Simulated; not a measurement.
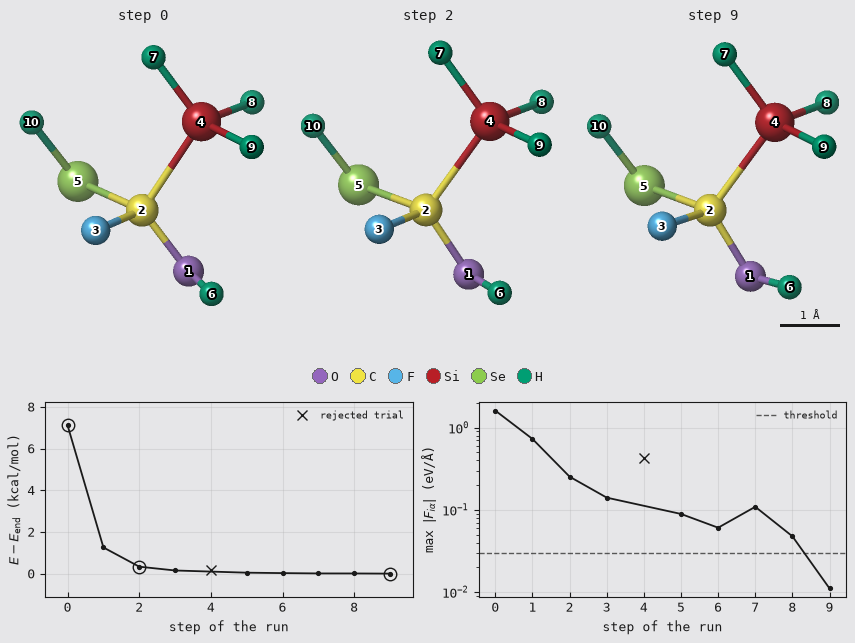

Frames of a relaxation of CH5FOSeSi (coarse preliminary run), marked on the history of the run. A ball-and-stick model, seen at a tilt.

The start comes from a force field.

Theory: RKS PBE-D4/def2-SVP.

The input:
```yaml
crystal:
  periodic: [false, false, false]
  atoms:
    - {symbol: O, position_ang: [-1.658800, 0.485400, 0.436200]}
    - {symbol: C, position_ang: [-0.311000, 0.504700, 0.383600]}
    - {symbol: F, position_ang: [0.175200, 0.516300, 1.656200]}
    - {symbol: Si, position_ang: [0.360500, -1.011400, -0.525200]}
    - {symbol: Se, position_ang: [0.323600, 2.081800, -0.575400]}
    - {symbol: H, position_ang: [-1.987800, -0.154300, 1.068300]}
    - {symbol: H, position_ang: [1.782900, -1.025600, -0.562300]}
    - {symbol: H, position_ang: [-0.208100, -1.001100, -1.898700]}
    - {symbol: H, position_ang: [-0.181900, -2.205500, 0.226200]}
    - {symbol: H, position_ang: [1.788500, 1.758300, -0.206000]}
basis:
  gaussian: {orbitals: def2-SVP}
hamiltonian: {xc: pbe, dispersion: d4}
relax: {f_tol: 0.03, max_steps: 200}
```

Run as
```bash
dft run in.yaml --threads 4 --pin off --events-out ev --progress --plain --max-ram 10444MiB
```

**Describe the path.**

The largest move after the best rigid fit is that of H6, 0.22 Å. Largest moves by element: H 0.22 Å, O 0.17 Å, F 0.13 Å, Se 0.10 Å, Si 0.07 Å, C 0.05 Å. Among the contacts that change: Si4–H7 1.423 → 1.500 Å, Se5–H10 1.545 → 1.485 Å, C2–Se5 1.952 → 2.000 Å, C2–Si4 1.891 → 1.930 Å. Bond angles that change, for instance: O1–C2–Se5 110.8° → 103.7°, C2–O1–H6 112.2° → 107.9°, O1–C2–Si4 111.2° → 114.9°. Among other motions, groups turn about O1–C2 by about 25°. Over 8 accepted moves (9 points after the start) the energy falls by 7.11 kcal/mol. The largest force component goes from 1.6 to 0.011 eV/Å. The line search rejected the trial step at point 4 of the run, counted from 0. From step 0 to 2: H10 moves most (0.16 Å), energy −6.77 kcal/mol. From step 2 to 9: H6 moves most (0.14 Å), energy −0.33 kcal/mol.

A run of the calculation behind this (10 atoms in its input) took 16 s of wall time on 4 threads of virtual AMD Turin. The host was shared, and the program was a development build.
